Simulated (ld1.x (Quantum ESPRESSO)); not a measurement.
# Te: generating and testing an ultrasoft potential

Task: generate the file, and judge it by its errors in other configurations, its logarithmic derivatives, its ghosts and its cutoff.

The numbers are computed with ld1.x (Quantum ESPRESSO) 7.5 (PBE, scalar-relativistic, spin-unpolarised reference atom).

### 1 Settings

Typed settings, in words:

| Quantity | Value |
| --- | --- |
| element | tellurium (Te, Z = 52) |
| type | ultrasoft |
| frozen core | [Kr] |
| valence charge | 16 |
| reference configuration | 4d10 5s2 5p4 |
| partial waves | 5s (bound): rcut 1.60, rcutus 1.75 bohr; 5s channel at -0.4 Ry: rcut 1.60, rcutus 1.75 bohr; 5p (bound): rcut 1.40, rcutus 1.85 bohr; 5p channel at 0.1 Ry: rcut 1.40, rcutus 1.85 bohr; 4d (bound): rcut 1.35, rcutus 1.75 bohr; 4d channel at -0.55 Ry: rcut 1.35, rcutus 1.75 bohr |
| local potential | all-electron potential smoothed inside 1.40 bohr (lloc = -1) |
| core correction | not asked for |
| augmentation charge | PSQ, radius 1.45 bohr |

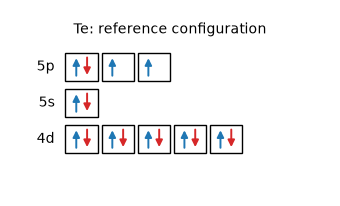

The outer shells as boxes. The arrows follow Hund's rule for the drawing; the calculation itself is spin-unpolarised.

An earlier all-electron run gives the scale for the radii.

All-electron outer shells of the reference configuration (PBE, scalar-relativistic, ld1.x):

```
shell  level (eV)  outermost node (bohr)  outermost maximum (bohr)
   4s     -164.39                   0.38                      0.70
   4p     -114.41                   0.38                      0.74
   4d      -41.65                   0.36                      0.81
   5s      -15.11                   0.91                      1.80
   5p       -5.95                   1.00                      2.17
```

### 2 Generation

Contents of Te.in:

```
 &input
   title='Te', zed=52., rel=1, dft='PBE', iswitch=3,
   config='[Kr] 4d10 5s2 5p4',
   nld=3, rlderiv=2.00, eminld=-5.0, emaxld=5.0, deld=0.02
 /
 &inputp
   pseudotype=3, tm=.true., lloc=-1, rcloc=1.40,
   nlcc=.false.,
   which_augfun='PSQ', rmatch_augfun=1.45,
   file_pseudopw='Te.UPF', file_wfcaegen='ae.wfc', file_wfcncgen='nc.wfc', file_beta='beta', file_chi='chi', file_wfcusgen='us.wfc'
 /
6
5S  1  0   2.00   0.00  1.60  1.75  0.0
5S  1  0   0.00  -0.40  1.60  1.75  0.0
5P  2  1   4.00   0.00  1.40  1.85  0.0
5P  2  1   0.00   0.10  1.40  1.85  0.0
4D  3  2  10.00   0.00  1.35  1.75  0.0
4D  3  2   0.00  -0.55  1.35  1.75  0.0
 &test
   configts(1)='4d10 5s2 5p4'
 /
```

The run is started by

```console
ld1.x < Te.in > Te.out
```

The output, Te.out (without the banner and most projector matrices):

```text
     Program LD1 v.7.5
     --------------------------- All-electron run ----------------------------

     Te
     scalar relativistic calculation

     atomic number is 52.00
     dft =PBE   lsd =0 sic =0 latt =0  beta=0.20 tr2=1.0E-14
     Exchange-correlation= PBE
                           (   1   4   3   4   0   0   0)
     mesh =1245 r(mesh) =  99.36066 a.u. xmin = -7.00 dx = 0.01250
     1 Ry =  13.60569312 eV, c = 137.03599908

     n l     nl                  e(Ry)          e(Ha)          e(eV)
     1 0     1S 1( 2.00)     -2324.7109     -1162.3555    -31629.3034
     2 0     2S 1( 2.00)      -356.4935      -178.2468     -4850.3414
     2 1     2P 1( 6.00)      -320.0125      -160.0062     -4353.9918
     3 0     3S 1( 2.00)       -70.9437       -35.4718      -965.2379
     3 1     3P 1( 6.00)       -59.0864       -29.5432      -803.9118
     4 0     4S 1( 2.00)       -12.0823        -6.0411      -164.3877
     4 1     4P 1( 6.00)        -8.4089        -4.2045      -114.4091
     3 2     3D 1(10.00)       -41.1631       -20.5816      -560.0531
     4 2     4D 1(10.00)        -3.0615        -1.5307       -41.6533
     5 0     5S 1( 2.00)        -1.1104        -0.5552       -15.1083
     5 1     5P 1( 4.00)        -0.4375        -0.2188        -5.9531

     final scf error:  2.9E-15 reached in  25 iterations

     Etot =  -13588.969734 Ry,   -6794.484867 Ha, -184887.352059 eV

     Ekin =   14238.138353 Ry,    7119.069177 Ha,  193719.741078 eV
     Encl =  -32872.472217 Ry,  -16436.236108 Ha, -447252.769178 eV
     Eh   =    5396.402958 Ry,    2698.201479 Ha,   73421.802621 eV
     Exc  =    -351.038829 Ry,    -175.519414 Ha,   -4776.126579 eV

     normalization and overlap integrals

     s(1S/1S) =  1.000000  <r> =   0.0278  <r2> =    0.0010  r(max) =   0.0178
     s(2S/2S) =  1.000000  <r> =   0.1198  <r2> =    0.0169  r(max) =   0.1014
     s(2P/2P) =  1.000000  <r> =   0.1048  <r2> =    0.0134  r(max) =   0.0810
     s(3S/3S) =  1.000000  <r> =   0.3221  <r2> =    0.1186  r(max) =   0.2934
     s(3P/3P) =  1.000000  <r> =   0.3202  <r2> =    0.1189  r(max) =   0.2861
     s(4S/4S) =  1.000000  <r> =   0.7646  <r2> =    0.6608  r(max) =   0.7038
     s(4P/4P) =  1.000000  <r> =   0.8211  <r2> =    0.7688  r(max) =   0.7399
     s(3D/3D) =  1.000000  <r> =   0.2968  <r2> =    0.1043  r(max) =   0.2372
     s(4D/4D) =  1.000000  <r> =   0.9718  <r2> =    1.1108  r(max) =   0.8076
     s(5S/5S) =  1.000000  <r> =   2.0856  <r2> =    4.9430  r(max) =   1.7972
     s(5P/5P) =  1.000000  <r> =   2.6718  <r2> =    8.2888  r(max) =   2.1679

     ------------------------ End of All-electron run ------------------------

     --------------------- Generating US pseudopotential ---------------------

      Generating local potential from pseudized AE potential:
      Matching radius rcloc =   1.4000

      Local pseudo, rcloc= 1.417 Estimated cut-off energy=    12.47 Ry
      Wfc-us  5S rcutus= 1.731  Estimated cut-off energy=    14.58 Ry
      Wfc-us  5S rcutus= 1.731  Estimated cut-off energy=    15.50 Ry
      Wfc-us  5P rcutus= 1.866  Estimated cut-off energy=    20.70 Ry
      Wfc-us  5P rcutus= 1.866  Estimated cut-off energy=    21.35 Ry
      Wfc-us  4D rcutus= 1.731  Estimated cut-off energy=    40.77 Ry
      Wfc-us  4D rcutus= 1.731  Estimated cut-off energy=    70.91 Ry

     Q pseudized with Bessel functions
     Expected ecutrho=     200.4265 due to l1=  2   l2=  2

     ------------------- End of pseudopotential generation -------------------

     [... the all-electron block is printed once more ...]


     Computing logarithmic derivative in   1.99876
     Computing logarithmic derivative in   1.99876
     Computing the partial wave expansion
     R is outside the sphere for l=    0 j= 0.00
     R is outside the sphere for l=    0 j= 0.00
     R is outside the sphere for l=    1 j= 0.00
     R is outside the sphere for l=    1 j= 0.00
     R is outside the sphere for l=    2 j= 0.00
     R is outside the sphere for l=    2 j= 0.00

     ---------------------- Testing the pseudopotential ----------------------

     Te
     scalar relativistic calculation

     atomic number is 52.00   valence charge is 16.00
     dft =PBE   lsd =0 sic =0 latt =0  beta=0.20 tr2=1.0E-14
     mesh =1245 r(mesh) =  99.36066 xmin = -7.00 dx = 0.01250

     n l     nl             e AE (Ry)        e PS (Ry)    De AE-PS (Ry)
     3 2     4D   1(10.00)       -3.06146       -3.06146        0.00000
     1 0     5S   1( 2.00)       -1.11044       -1.11044        0.00001
     2 1     5P   1( 4.00)       -0.43754       -0.43755        0.00000

     eps = 8.2E-16  iter =  4

     Etot =  -13588.969734 Ry,   -6794.484867 Ha, -184887.352059 eV
     Etotps =  -193.129012 Ry,     -96.564506 Ha,   -2627.654065 eV

     Ekin =      39.976304 Ry,      19.988152 Ha,     543.905330 eV
     Encl =    -449.191859 Ry,    -224.595929 Ha,   -6111.566583 eV
     Ehrt =     164.640055 Ry,      82.320028 Ha,    2240.042065 eV
     Ecxc =     -20.060958 Ry,     -10.030479 Ha,    -272.943240 eV
     Epseu=      71.507446 Ry,      35.753723 Ha,     972.908363 eV

     ---------------------- End of pseudopotential test ----------------------
```

Wall time 2.8 s (1 thread of Neoverse-V1, shared host). This counts the later configuration tests of the new file too.

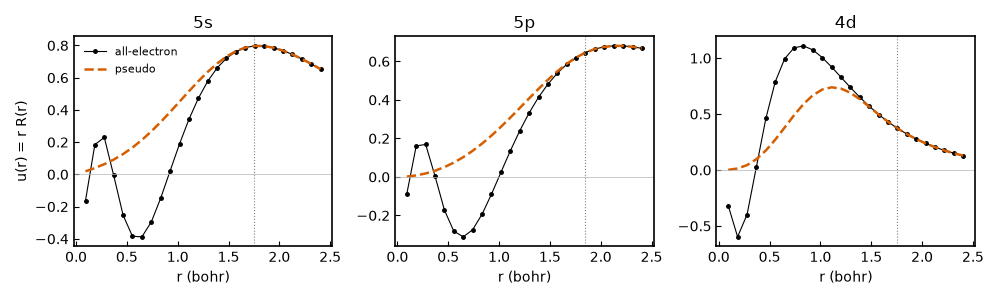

Bound waves of the atom and their pseudo partners (5s, 5p, 4d), with the matching radii dotted. The curves join 26 sampled radii, too few to resolve the innermost nodes.

### 3 Testing the new file in other configurations

Contents of Te.test.in:

```
 &input
   title='Te', zed=52., rel=1, dft='PBE', iswitch=2,
   config='[Kr] 4d10 5s2 5p4'
 /
 &test
   file_pseudo='Te.UPF', nconf=8,
   configts(1)='4d10 5s2 5p4',
   configts(2)='4d10 5s2 5p3',
   configts(3)='4d10 5s2 5p2',
   configts(4)='4d10 5s2 5p1',
   configts(5)='4d10 5s1 5p4',
   configts(6)='4d9 5s2 5p5',
   configts(7)='4d10 5s2 5p3.5',
   configts(8)='4d10 5s2 5p4.3'
 /
```

The run is started by

```console
ld1.x < Te.test.in > Te.test.out
```

Te.test.out, the pseudopotential blocks:

```text
     ---------------------- Testing the pseudopotential ----------------------

     Te
     scalar relativistic calculation

     atomic number is 52.00   valence charge is 16.00
     dft =PBE   lsd =0 sic =0 latt =0  beta=0.20 tr2=1.0E-14
     mesh =1245 r(mesh) =  99.36066 xmin = -7.00 dx = 0.01250

     n l     nl             e AE (Ry)        e PS (Ry)    De AE-PS (Ry)
     3 2     4D   1(10.00)       -3.06146       -3.06146        0.00000
     1 0     5S   1( 2.00)       -1.11044       -1.11044        0.00001
     2 1     5P   1( 4.00)       -0.43754       -0.43755        0.00000

     eps = 8.2E-16  iter =  4

     Etot =  -13588.969734 Ry,   -6794.484867 Ha, -184887.352059 eV
     Etotps =  -193.129012 Ry,     -96.564506 Ha,   -2627.654065 eV

     Ekin =      39.976304 Ry,      19.988152 Ha,     543.905330 eV
     Encl =    -449.191859 Ry,    -224.595929 Ha,   -6111.566583 eV
     Ehrt =     164.640055 Ry,      82.320028 Ha,    2240.042065 eV
     Ecxc =     -20.060958 Ry,     -10.030479 Ha,    -272.943240 eV
     Epseu=      71.507446 Ry,      35.753723 Ha,     972.908363 eV

     ---------------------- End of pseudopotential test ----------------------

     ---------------------- Testing the pseudopotential ----------------------

     Te
     [...]
     n l     nl             e AE (Ry)        e PS (Ry)    De AE-PS (Ry)
     3 2     4D   1(10.00)       -3.72467       -3.72502        0.00034
     1 0     5S   1( 2.00)       -1.72300       -1.72300       -0.00001
     2 1     5P   1( 3.00)       -1.00564       -1.00565        0.00001

     eps = 1.2E-15  iter =  9

     Etot =  -13588.254684 Ry,   -6794.127342 Ha, -184877.623306 eV
     Etotps =  -192.413777 Ry,     -96.206888 Ha,   -2617.922798 eV
     dEtot_ae =       0.715050 Ry
     dEtot_ps =       0.715235 Ry,   Delta E=      -0.000185 Ry

     [...]
     ---------------------- End of pseudopotential test ----------------------

     ---------------------- Testing the pseudopotential ----------------------

     Te
     [...]
     n l     nl             e AE (Ry)        e PS (Ry)    De AE-PS (Ry)
     3 2     4D   1(10.00)       -4.48250       -4.48369        0.00119
     1 0     5S   1( 2.00)       -2.40445       -2.40429       -0.00016
     2 1     5P   1( 2.00)       -1.63930       -1.63922       -0.00008

     eps = 4.5E-16  iter =  9

     Etot =  -13586.937253 Ry,   -6793.468626 Ha, -184859.698745 eV
     Etotps =  -191.096020 Ry,     -95.548010 Ha,   -2599.993803 eV
     dEtot_ae =       2.032481 Ry
     dEtot_ps =       2.032992 Ry,   Delta E=      -0.000511 Ry

     [...]
     ---------------------- End of pseudopotential test ----------------------

     ---------------------- Testing the pseudopotential ----------------------

     Te
     [...]
     n l     nl             e AE (Ry)        e PS (Ry)    De AE-PS (Ry)
     3 2     4D   1(10.00)       -5.31680       -5.31956        0.00276
     1 0     5S   1( 2.00)       -3.13782       -3.13698       -0.00084
     2 1     5P   1( 1.00)       -2.32305       -2.32240       -0.00064

     eps = 7.5E-15  iter = 11

     Etot =  -13584.960316 Ry,   -6792.480158 Ha, -184832.801151 eV
     Etotps =  -189.118853 Ry,     -94.559426 Ha,   -2573.093073 eV
     dEtot_ae =       4.009418 Ry
     dEtot_ps =       4.010159 Ry,   Delta E=      -0.000741 Ry

     [...]
     ---------------------- End of pseudopotential test ----------------------

     ---------------------- Testing the pseudopotential ----------------------

     Te
     [...]
     n l     nl             e AE (Ry)        e PS (Ry)    De AE-PS (Ry)
     3 2     4D   1(10.00)       -3.82493       -3.82584        0.00091
     1 0     5S   1( 1.00)       -1.78038       -1.77995       -0.00043
     2 1     5P   1( 4.00)       -1.05093       -1.05087       -0.00007

     eps = 4.6E-15  iter =  9

     Etot =  -13587.531278 Ry,   -6793.765639 Ha, -184867.780870 eV
     Etotps =  -191.690502 Ry,     -95.845251 Ha,   -2608.082146 eV
     dEtot_ae =       1.438456 Ry
     dEtot_ps =       1.438510 Ry,   Delta E=      -0.000054 Ry

     [...]
     ---------------------- End of pseudopotential test ----------------------

     ---------------------- Testing the pseudopotential ----------------------

     Te
     [...]
     n l     nl             e AE (Ry)        e PS (Ry)    De AE-PS (Ry)
     3 2     4D   1( 9.00)       -3.51714       -3.50237       -0.01477  !
     1 0     5S   1( 2.00)       -1.24575       -1.24671        0.00096
     2 1     5P   1( 5.00)       -0.51555       -0.51590        0.00034

     eps = 9.6E-15  iter = 18

     Etot =  -13586.157940 Ry,   -6793.078970 Ha, -184849.095647 eV
     Etotps =  -190.323997 Ry,     -95.161999 Ha,   -2589.489902 eV
     dEtot_ae =       2.811794 Ry
     dEtot_ps =       2.805014 Ry,   Delta E=       0.006780 Ry

     [...]
     ---------------------- End of pseudopotential test ----------------------

     ---------------------- Testing the pseudopotential ----------------------

     Te
     [...]
     n l     nl             e AE (Ry)        e PS (Ry)    De AE-PS (Ry)
     3 2     4D   1(10.00)       -3.37963       -3.37975        0.00012
     1 0     5S   1( 2.00)       -1.40661       -1.40661        0.00001
     2 1     5P   1( 3.50)       -0.71205       -0.71206        0.00001

     eps = 9.3E-15  iter =  7

     Etot =  -13588.683276 Ry,   -6794.341638 Ha, -184883.454598 eV
     Etotps =  -192.842483 Ry,     -96.421241 Ha,   -2623.755638 eV
     dEtot_ae =       0.286458 Ry
     dEtot_ps =       0.286529 Ry,   Delta E=      -0.000071 Ry

     [...]
     ---------------------- End of pseudopotential test ----------------------

     ---------------------- Testing the pseudopotential ----------------------

     Te
     [...]
     n l     nl             e AE (Ry)        e PS (Ry)    De AE-PS (Ry)
     3 2     4D   1(10.00)       -2.88558       -2.88555       -0.00003
     1 0     5S   1( 2.00)       -0.94445       -0.94445        0.00000
     2 1     5P   1( 4.30)       -0.28375       -0.28375       -0.00000

     eps = 5.1E-15  iter = 14

     Etot =  -13589.077671 Ry,   -6794.538835 Ha, -184888.820609 eV
     Etotps =  -193.236979 Ry,     -96.618489 Ha,   -2629.123036 eV
     dEtot_ae =      -0.107936 Ry
     dEtot_ps =      -0.107967 Ry,   Delta E=       0.000031 Ry

     [...]
     ---------------------- End of pseudopotential test ----------------------
```

The tests as a table, with energies relative to 4d10 5s2 5p4. The frozen-core shift comes from a second all-electron run, not shown, with the core orbitals held at their reference shape; it is that run's ΔE less the relaxed one.

| valence configuration | charge | ΔE all-electron (eV) | error AE − PS (meV) | frozen-core shift (meV) |
| --- | --- | --- | --- | --- |
| 4d10 5s2 5p3 | +1 | 9.729 | -2.5 | +1.9 |
| 4d10 5s2 5p2 | +2 | 27.653 | -7.0 | +6.2 |
| 4d10 5s2 5p1 | +3 | 54.551 | -10 | +15 |
| 4d10 5s1 5p4 | +1 | 19.571 | -0.7 | +2.9 |
| 4d9 5s2 5p5 | 0 | 38.256 | +92 | +154 |
| 4d10 5s2 5p3.5 | +0.5 | 3.897 | -1.0 | +0.7 |
| 4d10 5s2 5p4.3 | -0.3 | -1.469 | +0.4 | -0.3 |

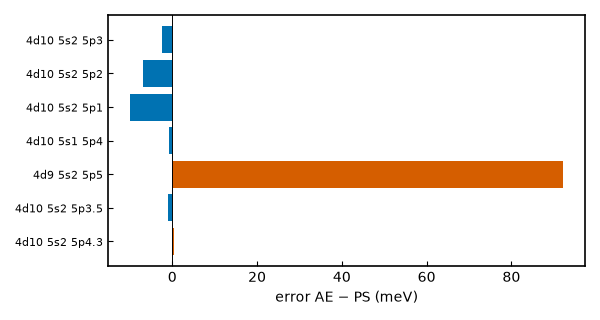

Error of the potential in each test configuration.

### 4 Does it scatter like the atom?

Taken from the files of the generation run. The phase is arctan(r·u′/u) with u = r·R, unwrapped, with energies in Ry. A pole is an energy at which the radial function vanishes at the test radius. The pseudo phase is shifted by a multiple of π to meet the all-electron one at the reference energy. Levels narrower than the energy grid can be missing from the poles. Left out: d, where the overlap operator is not positive , so their phases aren't trusted. The last column is the largest difference on the grid between −1 and +1 Ry.

```tsv
channel	radius (bohr)	reference (Ry)	poles AE	poles PS	window around the reference with phases within 0.05 rad (Ry)	largest difference near zero (rad)
s	2.00	-1.11	2.55	2.53	the whole range	0.000
p	2.00	-0.44	4.50	-2.13, 4.58	above -2.1	0.000
```

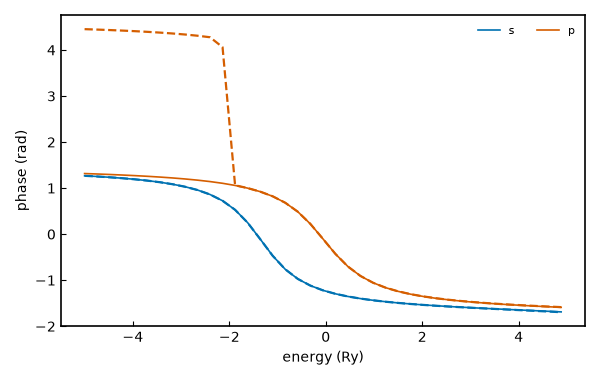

Phases by channel: all-electron solid, pseudo dashed.

### 5 Cutoff and ghost test in a Bessel basis

A separate test, outside the generator: the pseudo-atom's Hamiltonian at the reference potential is diagonalised in spherical Bessel functions j_l(qr) that vanish at 20 bohr, with q² up to the cutoff.

No cutoffs are read. The overlap operator is not positive in d (lowest eigenvalue -0.027), so the test is not defined there. Ghost test: ghost states, bound below the all-electron valence or empty levels of the same l: s at -106.4 eV, p at -25.2 eV (d not tested).

### 6 Results

| quantity | value |
| --- | --- |
| cutoffs | not determined |
| bound ghosts | s at -106.35 eV, p at -25.15 eV |
| largest test error (AE − PS) | +92 meV, for 4d9 5s2 5p5 |
| largest phase difference near zero energy, channels read | 0.000 rad |
| lowest eigenvalue of the overlap (Bessel basis) | -0.027 (d) |
| density cutoff estimated by the generator | 200 Ry |

In words: A bound ghost (s, p) makes it unfit for use: electrons can fall into a state that the atom doesn't have. The overlap operator is not positive definite in d, so a plane-wave run would break down once the basis is large enough. The worst unpolarised test, 4d9 5s2 5p5, is off by 92 meV on 38.3 eV; by total energies transferability rates as fair. No cutoffs are read. Near zero energy the phases of the channels with partial waves that could be evaluated agree within 0.001 rad. The pseudo curves have a pole with no partner nearby in the atom's: p at -2.13 Ry. All of this concerns the isolated atom, not yet a solid.
